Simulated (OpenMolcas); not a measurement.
# A workflow on quartet NH+

We compute the energy (UHF/6-31G**), then a single-point energy (CASSCF(3,3)/6-31G**), then a single-point energy (CASPT2(3,3)/6-31G**), then a single-point energy (SC-NEVPT2(3,3)/6-31G**), then a single-point energy (MRCI(3,3)/6-31G**) of quartet NH+. 

The results are computed with OpenMolcas 26.06.

### Step 1. The system as given

NH+: 2 atoms, total charge +1, spin state quartet. As SMILES of the parent species, `[NH+]`. Geometry: relaxed at GFN2-xTB. That shape belongs to the parent species and isn't relaxed for this state.

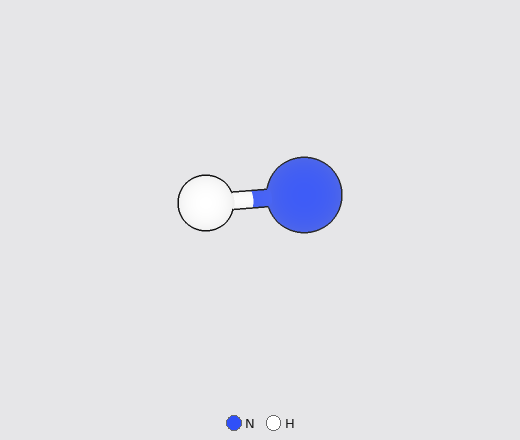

Viewed from a chosen angle; nitrogen blue, hydrogen white.

### Step 2. The energy at UHF/6-31G(d,p) (spherical functions) (run 1)

step1.input reads:

```
* HN Hartree-Fock

&gateway
 baslib
 $CurrDir
 coord
 2
 angstrom
 N        0.000000       0.000000       0.000000
 H        0.000000       0.000000       1.092650
 basis
 6-31Gss
 group
 NoSym

&seward

&scf
 uhf
 charge
 1
 spin
 4
 scramble
 0.25
 prorbitals
 1 1
```

The basis set 6-31G** is read from a file made from the Basis Set Exchange's data (not shown).

Command:

```bash
$ export MOLCAS_MEM=1860
$ pymolcas step1.input > step1.log
```

Log:

```text
--- Start Module: gateway ---
[...]
--- Stop Module: gateway /rc=_RC_ALL_IS_WELL_ ---
--- Start Module: seward ---
[...]
      Basis functions           19
--- Stop Module: seward /rc=_RC_ALL_IS_WELL_ ---
--- Start Module: scf ---
[...]
       Convergence after  13 Iterations
[...]
::    Total SCF energy                                -54.5235938183
[...]
      Total spin, S                                     1.5008984208
[...]
      Total electronic charge=    7.000000
      Total            charge=    1.000000
[...]
      Dipole Moment (debye):
      Origin of the operator (angstrom)=    0.0000    0.0000    0.0734
                   X= -2.8711E-06               Y= -2.3129E-06               Z=  1.7479E+00           Total=  1.7479E+00
      Center of Charge (angstrom)
[...]
--- Stop Module: scf /rc=_RC_ALL_IS_WELL_ ---
[...]
```

It took 1.2 s on 1 thread of AMD EPYC 9R45 (Zen 5), shared host; peak memory 0.37 GiB.

### Step 3. A single-point energy at CASSCF(3,3)/6-31G(d,p) (spherical functions) (run 2)

step2.inp reads:

```
* HN CASSCF
&GATEWAY
BASLIB=$CurrDir
COORD
2
angstrom
N        0.000000       0.000000       0.000000
H        0.000000       0.000000       1.092650
BASIS=6-31Gss
GROUP=NoSym
&SEWARD
&RASSCF
FILEORB=$CurrDir/step1.UnaOrb
SPIN=4
NACTEL=3 0 0
INACTIVE=2
RAS2=3
ORBLISTING=Nothing
```

The basis set 6-31G** is read from a file made from the Basis Set Exchange's data (not shown).

Command:

```bash
$ export MOLCAS_MEM=1860
$ pymolcas step2.inp > step2.log
```

Log:

```text
--- Start Module: gateway ---
[...]
--- Stop Module: gateway /rc=_RC_ALL_IS_WELL_ ---
--- Start Module: seward ---
[...]
      Basis functions           19
--- Stop Module: seward /rc=_RC_ALL_IS_WELL_ ---
--- Start Module: rasscf ---
[...]
      Number of active orbitals                  3
[...]
      Spin quantum number                      1.5
[...]
      Active orbitals                            3
[...]
      Number of CSFs                             1
[...]
      Number of root(s) required                 1
[...]
      Convergence after  6 iterations
[...]
      printout of CI-coefficients larger than  0.05 for root  1
      energy=     -54.521244
      conf/sym  111     Coeff  Weight
             1  uuu   1.00000 1.00000
      Natural orbitals and occupation numbers for root  1
      sym 1:   1.000000   1.000000   1.000000
      ************************************************************************************************************************
      *                                                    Final results                                                     *
[...]
::    RASSCF root number  1 Total energy:    -54.52124384
[...]
      Total electronic charge=    7.000000
      Total            charge=    1.000000
[...]
      Dipole Moment (debye):
      Origin of the operator (angstrom)=    0.0000    0.0000    0.0734
                   X=  9.6895E-08               Y= -4.9794E-08               Z=  1.7373E+00           Total=  1.7373E+00
      Center of Charge (angstrom)
[...]
--- Stop Module: rasscf /rc=_RC_ALL_IS_WELL_ ---
[...]
```

Wall time 1.2 s (1 thread of AMD EPYC 9R45 (Zen 5), shared host); peak memory 0.37 GiB.

### Step 4. A single-point energy at CASPT2(3,3)/6-31G(d,p) (spherical functions) (run 3)

step3.inp reads:

```
&GATEWAY
  BASLIB = $CurrDir
  COORD
  2
  angstrom
  N        0.000000       0.000000       0.000000
  H        0.000000       0.000000       1.092650
  BASIS = 6-31Gss
  GROUP = NoSym

&SEWARD

&RASSCF
  FILEORB = $CurrDir/step2.RasOrb
  SPIN = 4
  NACTEL = 3 0 0
  INACTIVE = 2
  RAS2 = 3
  ORBLISTING = Nothing

&CASPT2
  IMAGINARY = 0.1
  FROZEN = 1
```

The basis set 6-31G** is read from a file made from the Basis Set Exchange's data (not shown).

Command:

```bash
$ export MOLCAS_MEM=1860
$ pymolcas step3.inp > step3.log
```

Log:

```text
--- Start Module: gateway ---
[...]
--- Stop Module: gateway /rc=_RC_ALL_IS_WELL_ ---
[...]
      Basis functions           19
[...]
--- Start Module: rasscf ---
[...]
      Number of active orbitals                  3
[...]
      Spin quantum number                      1.5
[...]
      Active orbitals                            3
[...]
      Number of CSFs                             1
[...]
      Number of root(s) required                 1
[...]
      Convergence after  4 iterations
[...]
      printout of CI-coefficients larger than  0.05 for root  1
      energy=     -54.521244
      conf/sym  111     Coeff  Weight
             1  uuu   1.00000 1.00000
      Natural orbitals and occupation numbers for root  1
      sym 1:   1.000000   1.000000   1.000000
      ************************************************************************************************************************
      *                                                    Final results                                                     *
[...]
::    RASSCF root number  1 Total energy:    -54.52124384
[...]
      Total electronic charge=    7.000000
      Total            charge=    1.000000
[...]
      Dipole Moment (debye):
      Origin of the operator (angstrom)=    0.0000    0.0000    0.0734
                   X=  9.5136E-09               Y= -3.0069E-09               Z=  1.7373E+00           Total=  1.7373E+00
      Center of Charge (angstrom)
[...]
--- Stop Module: rasscf /rc=_RC_ALL_IS_WELL_ ---
--- Start Module: caspt2 ---
[...]
 ###    WARNING: User changed nr of frozen orbitals.                         ###
 ###############################################################################
[...]
      E2 (Variational):          -0.0735431981
      Total energy:             -54.5947870367
[...]
      Reference weight:           0.97788
[...]
::    CASPT2 Root  1     Total energy:    -54.59478704
[...]
--- Stop Module: caspt2 /rc=_RC_ALL_IS_WELL_ ---
[...]
```

Wall time 1.4 s (1 thread of AMD EPYC 9R45 (Zen 5), shared host); peak memory 0.37 GiB.

### Step 5. The energy at SC-NEVPT2(3,3)/6-31G(d,p) (spherical functions) (run 4)

step4.inp reads:

```
* HN NEVPT2
&gateway
baslib=$CurrDir
coord
2
angstrom
N        0.000000       0.000000       0.000000
H        0.000000       0.000000       1.092650
basis=6-31Gss
group=NoSym
&seward
&rasscf
fileorb=$CurrDir/step2.RasOrb
spin=4
nactel=3 0 0
inactive=2
ras2=3
orblisting=Nothing
&caspt2
sc-nevpt2
frozen=1
```

The basis set 6-31G** is read from a file made from the Basis Set Exchange's data (not shown).

Command:

```bash
$ export MOLCAS_MEM=1860
$ pymolcas step4.inp > step4.log
```

Log:

```text
--- Start Module: gateway ---

                                              &GATEWAY

                       available to each process: 1.9 GB of memory, 1 thread

 Basis Set     1 Label: N.6-31GSS
 Basis set is read from library:.
 basistype.tbl is not found

 Basis Set     2 Label: H.6-31GSS
 Basis set is read from library:.
 basistype.tbl is not found

++    Symmetry information:
      ---------------------

                    Character Table for C1

                             E
                    a        1  x, y, xy, Rz, z, xz, Ry, yz, Rx, I
--

++    Basis set information:
      ----------------------

      Basis set label: N.6-31GSS.........

[... 153 lines left out ...]
                                         RASSCF iterations: Energy and convergence statistics
[... 19 lines left out ...]
      printout of CI-coefficients larger than  0.05 for root  1
[... 4 lines left out ...]
      Natural orbitals and occupation numbers for root  1
[... 10 lines left out ...]
      RASSCF energy for state  1                    -54.52124384
[... 13 lines left out ...]
      Von Neumann Entropy (Root   1) =  1.50000
[... 59 lines left out ...]
      Spin density orbitals for root   1 are written to the SPDORB.1 file
[... 74 lines left out ...]
 Compute H0 matrices for state    1
[... 4 lines left out ...]
********************************************************************************
  NEVPT2 EQUATION SOLUTION
--------------------------------------------------------------------------------
 ###############################################################################
 ###    Location: AixRd                                                      ###
 ###    File: LUCIEX                                                         ###
 ###    Premature abort while reading buffer from disk                       ###
 ###    End of file reached                                                  ###
 ###############################################################################

--- Stop Module: caspt2 /rc=-6 ---

.########################.
.# Non-zero return code #.
.########################.

    Timing: Wall=1.20 User=0.89 System=0.22
```

It took 1.4 s on 1 thread of AMD EPYC 9R45 (Zen 5), shared host; peak memory 0.37 GiB.

The program stopped with an error.

### Step 6. The energy at MRCI(3,3)/6-31G(d,p) (spherical functions) (run 5)

step5.input reads:

```
* HN MRCI

&GATEWAY
  BasLib=$CurrDir
  Coord
  2
  angstrom
  N        0.000000       0.000000       0.000000
  H        0.000000       0.000000       1.092650
  Basis=6-31Gss
  Group=NoSym

&SEWARD

&RASSCF
  FileOrb=$CurrDir/step2.RasOrb
  Spin=4
  Nactel=3 0 0
  Inactive=2
  Ras2=3
  OrbListing=Nothing

&MOTRA
  LumOrb
  Frozen=1

&GUGA
  Electrons=5
  Spin=4
  Inactive=1
  Active=3
  CIAll=1

&MRCI
  SDCI
```

The basis set 6-31G** is read from a file made from the Basis Set Exchange's data (not shown).

Command:

```bash
$ export MOLCAS_MEM=1860
$ pymolcas step5.input > step5.log
```

Log:

```text
--- Start Module: gateway ---
[...]
--- Stop Module: gateway /rc=_RC_ALL_IS_WELL_ ---
[...]
      Basis functions           19
[...]
      Number of active orbitals                  3
[...]
      Spin quantum number                      1.5
[...]
      Active orbitals                            3
[...]
      Number of CSFs                             1
[...]
      Number of root(s) required                 1
[...]
      Convergence after  4 iterations
[...]
      printout of CI-coefficients larger than  0.05 for root  1
      energy=     -54.521244
      conf/sym  111     Coeff  Weight
             1  uuu   1.00000 1.00000
      Natural orbitals and occupation numbers for root  1
      sym 1:   1.000000   1.000000   1.000000
      ************************************************************************************************************************
      *                                                    Final results                                                     *
[...]
::    RASSCF root number  1 Total energy:    -54.52124384
[...]
      Dipole Moment (debye):
      Origin of the operator (angstrom)=    0.0000    0.0000    0.0734
                   X=  9.5136E-09               Y= -3.0069E-09               Z=  1.7373E+00           Total=  1.7373E+00
      Center of Charge (angstrom)
[...]
      *** WARNING: Default frozen orbitals is overwritten by user input.
      *** Default values:   1
[...]
--- Start Module: guga ---
[...]
--- Stop Module: guga /rc=_RC_ALL_IS_WELL_ ---
--- Start Module: mrci ---
[...]
       (But an ACPF correction will be computed)
       USE THE DEFAULT ACPF G-VALUE GFAC=  0.40000000000000002
[...]
                      CI ENERGY:   -54.60659234
[...]
                ACPF CORRECTION:    -0.00172362
[...]
      Total electronic charge=    7.000000
      Total            charge=    1.000000
[...]
     ACPF CORRECTION:     -0.00172362
[...]
  CI State   1     Total energy:    -54.60659234     QDav:     -0.00291190     QACPF:     -0.00172362
[...]
--- Stop Module: mrci /rc=_RC_ALL_IS_WELL_ ---
[...]
```

Run time: 1.5 s. Hardware: 1 thread of AMD EPYC 9R45 (Zen 5), shared host; peak memory 0.37 GiB.

### Step 7. What came out

| quantity | value |
| --- | --- |
| run 1, UHF/6-31G**: total energy | -54.52359 Eh |
| run 1, UHF/6-31G**: HOMO energy (highest over α and β) | -28.16 eV |
| run 1, UHF/6-31G**: LUMO energy (lowest over α and β) | -10.46 eV |
| run 1, UHF/6-31G**: ⟨S²⟩ | 3.754 |
| run 2, CASSCF(3,3)/6-31G**: total energy | -54.52124 Eh |
| run 3, CASPT2(3,3)/6-31G**: total energy | -54.59479 Eh |
| run 5, MRCI(3,3)/6-31G**: total energy | -54.60659 Eh |
| run 4, SC-NEVPT2(3,3)/6-31G** | no result (crashed) |

In words: 1 of the 5 runs did not end normally.
